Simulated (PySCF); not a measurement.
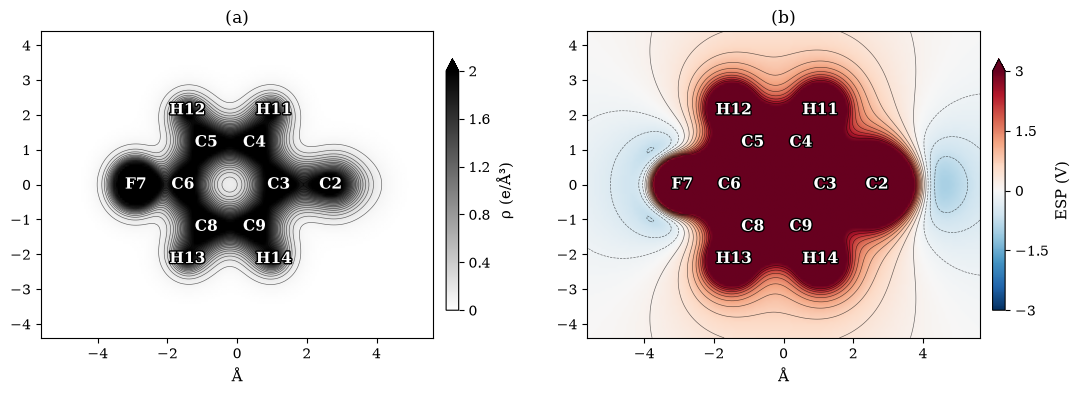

Figure. C$_{7}$H$_{5}$FO (SMILES O=Cc1ccc(F)cc1). (a) total electron density; (b) electrostatic potential on the plane of atoms F7, C6 and C8.

Geometry: GFN2-xTB.

The calculation used PySCF, PBE0/pcSseg-1, SCF density, in a dimethylsulfoxide solvent model, non-relativistic.

```xyz
14

O    -3.0642    0.1946   -0.9812
C    -2.3727   -0.0321   -0.0312
C    -0.8833   -0.0105   -0.0174
C    -0.1681   -1.1684   -0.3010
C     1.2149   -1.1563   -0.2812
C     1.8660    0.0252    0.0246
F     3.2127    0.0420    0.0482
C     1.1754    1.1900    0.3074
C    -0.2074    1.1662    0.2847
H    -2.8166   -0.2872    0.9557
H    -0.6953   -2.0788   -0.5426
H     1.7866   -2.0439   -0.5005
H     1.7170    2.0936    0.5374
H    -0.7650    2.0657    0.4971
```

Describe what can be read from this map.

Answer.
- The plane passes through C, F and H nuclei.
- C–F (1.35 Å): the density is about 2.3 e/Å³ at the midpoint, with its minimum of 1.7 e/Å³ about 0.5 Å from C.
- C–C (1.38 Å): ρ is about 2.1 e/Å³ halfway.
- C–H (1.08 Å): ρ is about 2.1 e/Å³ halfway.
- C–C (1.49 Å): ρ at the midpoint is about 1.8 e/Å³.
- Outside the dense part of the molecule the potential is most negative (−1.0 V) near O1, which lies off the plane.

Run time: the PBE0/pcSseg-1 NMR shielding run behind this (14 atoms in its input) needed 26 s of wall time on one thread of Arm Neoverse V1, with a peak memory of 0.89 GiB. The host was shared with other jobs, which can slow a run.
